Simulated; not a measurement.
# States layer by layer in Ca/Nb(110)

The density of states of Ca/Nb(110), projected onto the atoms of each layer (PBEsol, 6 × 6 k-points in the plane). Symbols along the top name the layers, the dashed line is the Fermi level. The brightest or darkest 1 % of values share one colour.

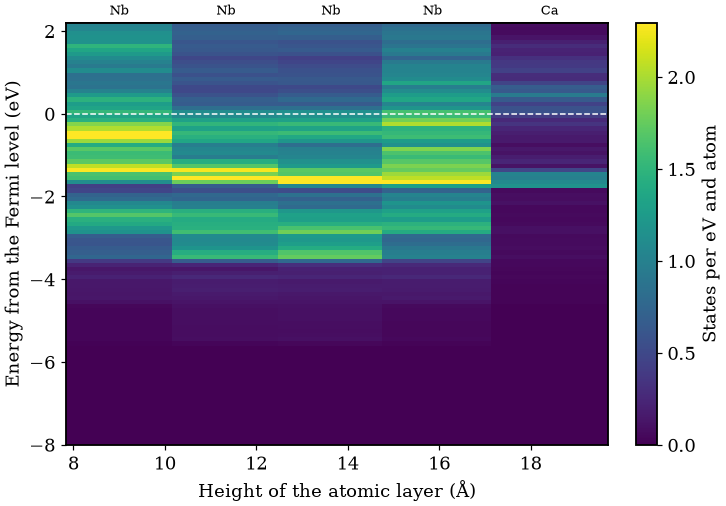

The filled Ca states in this window gather around −1.4 eV: 67 % of them lie within 0.75 eV of it. Within 1 eV of the Fermi level the Nb layer at 9.0 Å has the most states, 1.50 per eV and atom, and the Ca layer at 18.4 Å (one atom a cell, where full layers have four) the fewest, 0.38. There is one Ca atom to 30.8 Å² of surface. Ca sits on the upper face alone, in hollows; whether it would rather sit elsewhere isn't told here. The lower face is bare. Only some of the empty bands were computed, so the map stops below the last of them and may lack states near its top.

Measured cost: 5.7 min on 4 threads of Intel Xeon Platinum 8375C at 2.90GHz (Ice Lake), shared host (relaxation of atoms and DOS, PBEsol, CaNb16, 17 atoms, k-mesh 6×6×1, cutoff 420 eV).
